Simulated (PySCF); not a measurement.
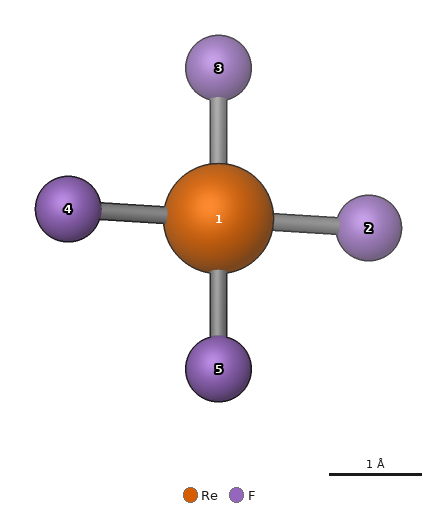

Starting structure of ReF4 (charge +1). Style: ball-and-stick. Shown at a tilt.

Level of theory: PySCF, RKS TPSS, Re def2-SVP with ECP60, F def2-SVP; non-relativistic Hamiltonian with scalar-relativistic core potentials; density fitting.

The input:
```
mol = gto.M(atom='''
Re    -0.00000     0.00000    -0.00000
F      1.70280    -0.00000    -0.00000
F      0.00000     1.70280     0.00000
F     -1.70280     0.00000     0.00000
F     -0.00000    -1.70280    -0.00000''',
    basis={'Re': 'def2-SVP', 'F': 'def2-SVP'},
    ecp={'Re': 'def2-SVP'},
    charge=1, spin=0)
mf = dft.RKS(mol, xc='TPSS')
mf.grids.atom_grid = (50, 194)  # f atoms: at least (60, 302), unpruned
mf = mf.density_fit()  # Re def2-universal-JKFIT, F def2-universal-JKFIT
mf.conv_tol = 1e-08; mf.max_cycle = 55
mf.kernel(dm0)
# quasi-Newton relaxation in Cartesian coordinates to a largest gradient under 0.00045 Eh/bohr, steps kept in the point group
```

Launched with:
```bash
OMP_NUM_THREADS=2 python run.py
```

Where does the relaxation end?

Over 4 geometry steps the energy falls by 92.9 kJ/mol. Largest force component: 5.5 eV/Å at the start, 0.00034 eV/Å at the end. The largest moves after the best rigid fit, 0.096 Å, are those of F2, F3, F4 and F5. Re stays in place. Near-neighbour distances that change, for instance: Re1–F2 1.703 → 1.799 Å.

History of the run:

```json
{"step": "0", "E − E(0), kJ/mol": "0.00", "largest force component, eV/Å": "5.5256"}
{"step": "1", "E − E(0), kJ/mol": "-87.76", "largest force component, eV/Å": "1.0202"}
{"step": "2", "E − E(0), kJ/mol": "-92.56", "largest force component, eV/Å": "0.2746"}
{"step": "3", "E − E(0), kJ/mol": "-92.92", "largest force component, eV/Å": "0.0212"}
{"step": "4", "E − E(0), kJ/mol": "-92.92", "largest force component, eV/Å": "0.0003"}
```

Final geometry:

```xyz
5

Re    0.0000    0.0000    0.0000
F     1.7986    0.0000    0.0000
F     0.0000    1.7986    0.0000
F    -1.7986    0.0000    0.0000
F     0.0000   -1.7986    0.0000
```

The end point in the same view:

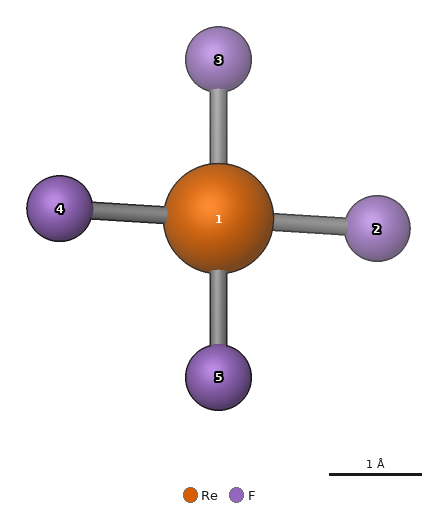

The PySCF run behind this (5 atoms in its input) needed 14 s (wall time) on 2 threads of Arm Neoverse V2. The host was shared with other jobs, which can slow a run.
